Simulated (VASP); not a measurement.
# Bands of 1T-PdTe₂ monolayer along high-symmetry lines, by element

1T-PdTe₂ monolayer, with a = 3.958 Å in the plane. A PBE calculation by VASP (a plane-wave cutoff of 350 eV and 9 × 9 × 1 k-points). The size of the dots shows how much of each state lies on each element, as shares of the weight projected on atoms.

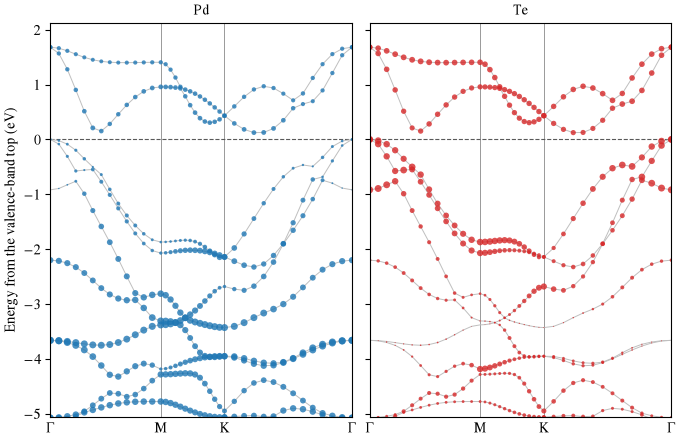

At the valence-band top, at Γ, 88 % of the weight lies on Te and 12 % on Pd. At the conduction-band bottom, between K and Γ (about 23 % of the way from K), 54 % of the weight lies on Te and 46 % on Pd. Along this path the valence-band top lies at Γ and the conduction-band bottom between K and Γ (about 23 % of the way from K). That makes an indirect gap of 0.12 eV. Vertical transitions start at 0.71 eV, between Γ and M (about 38 % of the way from Γ). Spin–orbit coupling is left out.

Measured cost: 18 s on 4 MPI ranks of Intel Xeon 6975P-C (Granite Rapids), shared host (VASP, SCF and bands, PBE+D3(BJ), Te2Pd, 3 atoms, k-mesh 9×9×1, cutoff 350 eV).
